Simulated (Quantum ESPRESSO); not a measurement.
# Energy and gap at +3 % biaxial strain: puckered SnS, 1 layer

**Set-up.** Quantum ESPRESSO 7.5 driven by ASE, PBE, GBRV ultrasoft, ESM (bc1); atomic heights clamped; cell area 17.631 Å² at zero strain.

| strain (%) | energy (meV a cell) | gap on the mesh (eV) |
| --- | --- | --- |
| −3 | 85.68 | 1.316 |
| −1.5 | 20.48 | 1.430 |
| 0 | 0.00 | 1.506 |
| +1.5 | 17.90 | 1.575 |

**Question.** What are energy and gap at +3 %, and how stiff is the sheet?

By hand: About zero, E'' = (20.48 + 17.90 − 2 × 0.00)/1.5² = 17.06 meV per %² and E' = (17.90 − 20.48)/3 = −0.86 meV per %. With E = A K ε², where K = (C11 + C22)/2 + C12 (C11 + C12 for a hexagonal sheet), K = 17.06 × 10/(2 × 17.631) × 16.02 = 77 N/m. The parabola gives E(+3 %) = 0.00 + 3 × (−0.86) + 4.5 × 17.06 = 74.2 meV. Continuing the last slope, the gap is 2 × 1.575 − 1.506 = 1.644 eV.

What the calculation gave: E = 68.4 meV and the gap 1.637 eV. The parabola misses by +5.8 meV, too high, since bonds soften under tension. The gap's line misses by +0.007 eV.

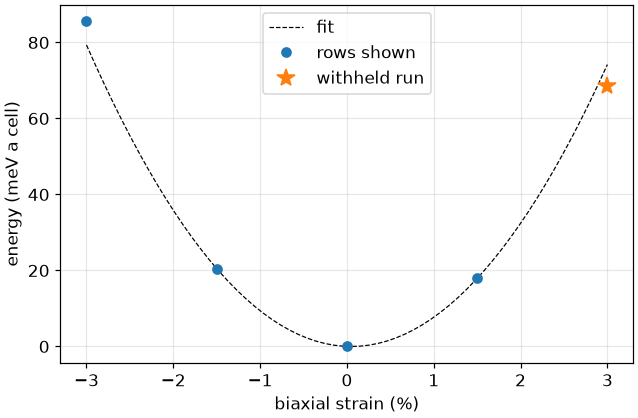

The rows shown, the fit and the withheld run.

Caveats: Clamped heights stiffen sheets with several planes. Semilocal gap, no spin-orbit coupling.

Run time: 12 min on 2 MPI ranks of Intel Xeon 6975P-C (Granite Rapids), shared host (Quantum ESPRESSO, whole script of 5 runs, PBE, SnS, k-mesh 10×10×1, cutoff 40 Ry).
